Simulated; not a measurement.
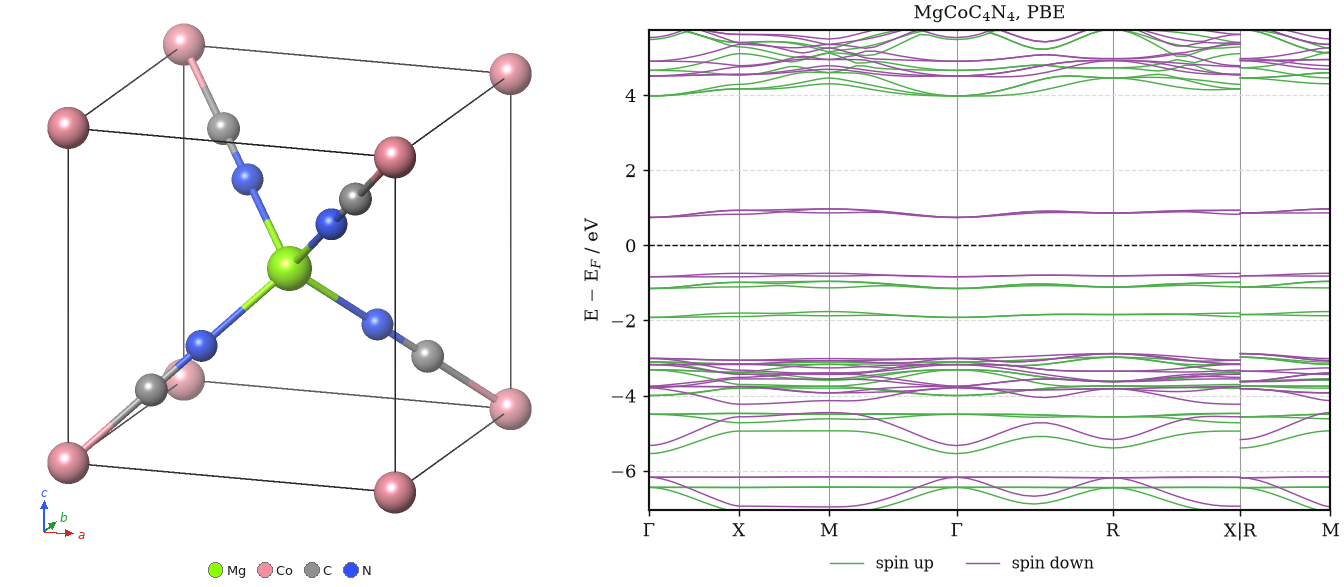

Band structure, beside the structure. Energies are counted from the Fermi level.

System: MgCoC4N4, space group P-43m, 10 atoms in the cell.

Computed with an electronic-structure code: DFT PBE, scalar-relativistic, plane waves, PAW, spin-polarised, 6×6×6 k mesh, 420 eV cutoff, Gaussian smearing of 0.02 eV.

> Metal, semiconductor or insulator, and what is the gap?

The material is gapped. The gap along this path is 1.49 eV and indirect, from the valence-band top at M to the conduction-band bottom at Γ; the smallest direct gap is 1.57 eV, at X. The top filled level has spin down and the bottom empty one spin down.

Gaps of Fe, Co and Ni magnets come out somewhat low on these PAW datasets. The structure is an invented one, so it need not be a known or stable phase.

The run behind this (10 atoms in its input, 2 SCF iterations) took 5.4 min on one thread of Arm Neoverse V2, with a peak memory of 1.1 GiB. The host was shared with other jobs. The program was a development build.
